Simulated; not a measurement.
# 1T-SrCl₂ bilayer from above and from the side

1T-SrCl₂ bilayer; a = 4.402 Å in the plane. This is the relaxed structure, by PBE with D3(BJ) dispersion.

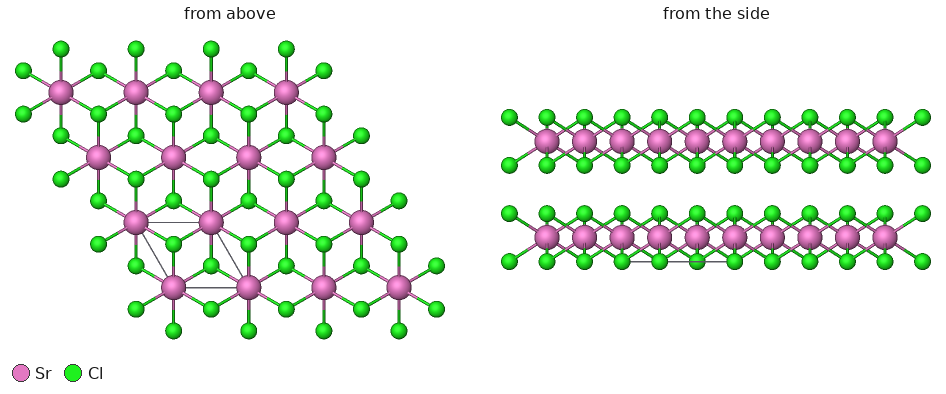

Two layers lie on one another. The gap between them, from the highest nuclei of one to the lowest of the next, measures 2.83 Å, and no bonds cross it. The closest atoms on its two sides are 3.80 Å apart. Around each Sr lie six Cl, at the corners of a distorted octahedron, 2.90–2.91 Å away. Seen from above, the upper and lower neighbours of Sr show at different places, turned by about 60°, which tells the octahedron from a prism.

The run (cell relaxation, PBE-D3(BJ), SrCl2, 6 atoms, k-mesh 12×12×1, cutoff 420 eV) took 67 s on 4 threads of Arm Neoverse V1, shared host.
